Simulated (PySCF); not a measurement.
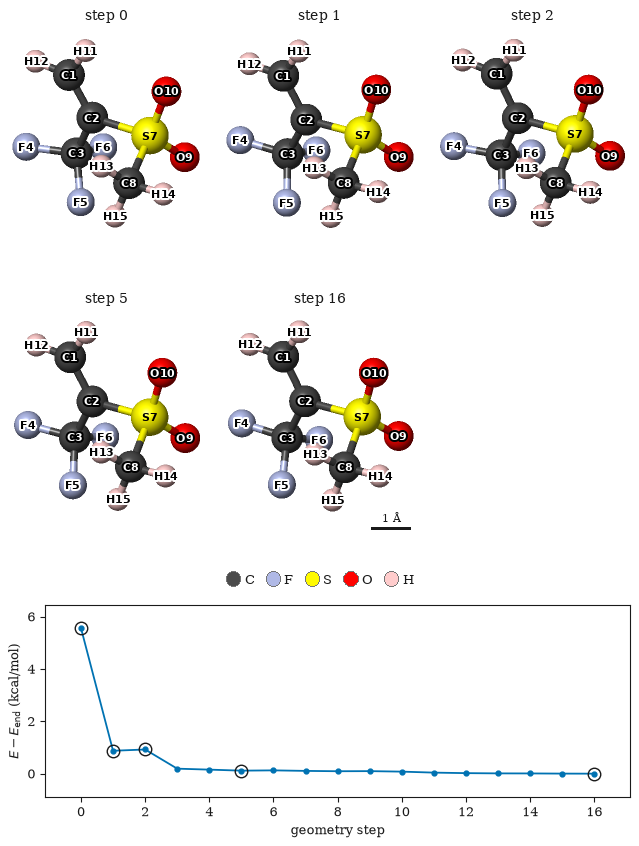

Frames of a relaxation of C$_{4}$H$_{5}$F$_{3}$O$_{2}$S, marked on the history of the run. The picture is a ball-and-stick view, seen from a free direction.

The start comes from GFN2-xTB. Its atoms were then displaced at random by about 0.01 Å.

All numbers below come from PySCF, PBE0-D3(BJ)/def2-SVP geometry optimisation, gas phase. 

Q: What happens along the run?

A: After 16 geometry steps the energy has fallen by 5.56 kcal/mol. F5 moves most after the best rigid fit: 0.34 Å. By element the largest moves are F 0.34 Å, O 0.21 Å, H 0.16 Å, C 0.09 Å, S 0.07 Å. Among the contacts that change: C3–F4 1.385 → 1.334 Å, C1–C2 1.302 → 1.330 Å, S7–C8 1.806 → 1.780 Å, C2–C3 1.482 → 1.506 Å. Among the angles between lasting bonds that change: C2–C1–H12 125.9° → 121.0°, C1–C2–S7 121.8° → 117.9°, C3–C2–S7 114.5° → 118.4°. From step 0 to 1: F5 moves most (0.18 Å), energy −4.69 kcal/mol. From step 1 to 2: F4 moves most (0.17 Å), energy +0.05 kcal/mol. From step 2 to 5: F4 moves most (0.11 Å), energy −0.81 kcal/mol. From step 5 to 16: F5 moves most (0.12 Å), energy −0.12 kcal/mol.

The PBE0-D3(BJ)/def2-SVP geometry optimisation behind this (15 atoms in its input) took 7.4 min of wall time on one thread of Arm Neoverse N1, with a peak memory of 0.71 GiB. The host was shared with other jobs.
